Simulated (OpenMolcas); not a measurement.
```
&GATEWAY
Basis set
Ti.ANO-RCC-VTZP.
Ti1 0.0 0.0 0.0 Angstrom
End of basis
Basis set
F.ANO-RCC-VDZP.
L1 2.027000 0.000000 0.000000 Angstrom
L2 0.000000 2.027000 0.000000 Angstrom
L3 0.000000 0.000000 2.027000 Angstrom
End of basis
Basis set
Zn.EMB-AIMP.Lopez-Moraza.11s8p.1s1p.ECP.KZnF3.
PseudoCharge
* 3 symmetry-unique lattice sites within 7.6 angstrom
End of basis
Basis set
K.EMB-AIMP.Lopez-Moraza.0s.0s.ECP.KZnF3.
PseudoCharge
* 16 symmetry-unique lattice sites within 7.6 angstrom
End of basis
Basis set
Zn.EMB-AIMP.Lopez-Moraza.0s.0s.ECP.KZnF3.
PseudoCharge
* 10 symmetry-unique lattice sites within 7.6 angstrom
End of basis
Basis set
F.EMB-AIMP.Lopez-Moraza.0s.0s.ECP.KZnF3.
PseudoCharge
* 39 symmetry-unique lattice sites within 7.6 angstrom
End of basis
Symmetry
XYZ
AngMom=0.0 0.0 0.0
AMFI
RICD
XField
1521 Angstrom 0
* Evjen-weighted lattice charges
&SEWARD
&RASSCF
FileOrb=start.orb
Symmetry=1
Spin=2
nActEl=1 0 0
Inactive=18 21
Ras2=5 0
CIRoot=5 5 1
SDav=5
CIMx=300
Iter=150 100
PrWF=0.3
OrbListing=Nothing
MaxOrb=0
LevShft=1.0
>>> COPY $Project.JobIph JOB001
&RASSI
NrOfJobIphs=1 5
1 2 3 4 5
IphNames
JOB001
EJob
SpinOrbit
DIPRint=1.0
SOCoupling=1000.0
Subsets=2
Property=9
'ANGMOM' 1 'ANGMOM' 2 'ANGMOM' 3 'MLTPL  1' 1 'MLTPL  1' 2 'MLTPL  1' 3
'AMFI' 1 'AMFI' 2 'AMFI' 3
SOProperty=3
'ANGMOM' 1 'ANGMOM' 2 'ANGMOM' 3
```

Run as:
```bash
OMP_NUM_THREADS=1 MOLCAS_MEM=2457 MOLCAS_PROJECT=a pymolcas a.inp > a.log  # once for each step of the input, in one work folder
```

The calculation used state-averaged CASSCF, active space 1 electron in the shell 3d, basis ANO-RCC-VTZP on the metal and ANO-RCC-VDZP on the ligands, DKH2 scalar Hamiltonian, spin-orbit coupling by RASSI with atomic mean-field integrals (OpenMolcas).

Ti³⁺ (3d) as a dopant in KZnF₃, a cluster with its 6 nearest F⁻ at 2.027 Å (octahedron) embedded in model potentials and point charges; the geometry was set, not optimised. The cluster and the levels that result:

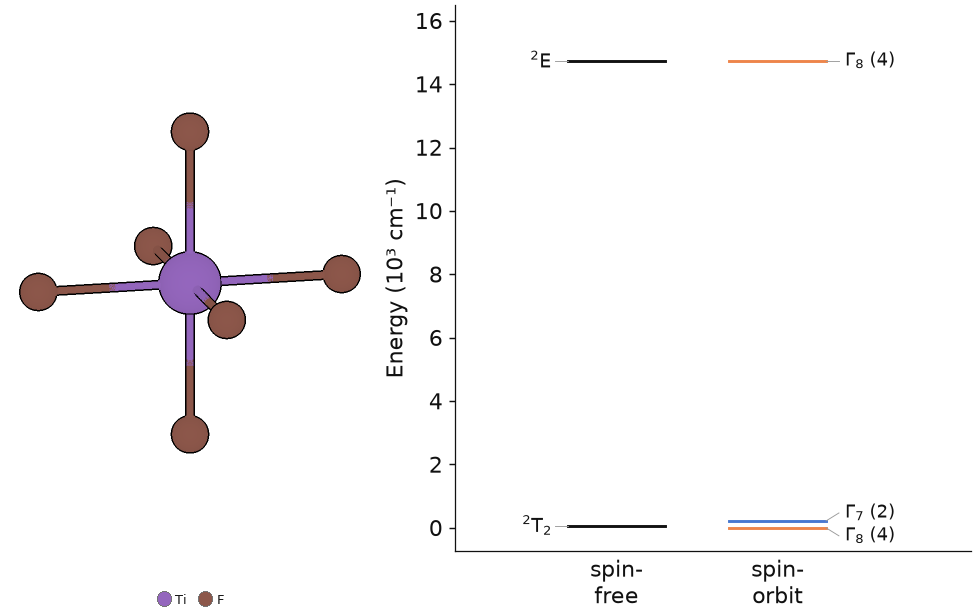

Labels give the representation in O, Td, D4 or D3 as the site allows (double group for half-integer spin) where it could be assigned and, in brackets, the degeneracy; spin-free states, where drawn, share the zero of the spin-orbit levels.

The ground level is Γ₈, 4-fold degenerate, 100 % from states of spin multiplicity 2. The next level lies at 217 cm⁻¹ (Γ₇). The lowest spin-free state is ²T₂; of the same spin there follows at 14,700 cm⁻¹ (²E) above it. A ligand-field fit to the spin-free states gives |10Dq| = 14,700 cm⁻¹. The active orbitals hold 90 to 96 % metal character (Löwdin), and the Mulliken charge of the metal is +2.35.

Limits of the model: the geometry is set by hand, with no relaxation and no charge compensation.

The OpenMolcas run behind this (15 atoms in its input) needed 11 s on one thread of Arm Neoverse V2. The host was shared, so the time is rough.
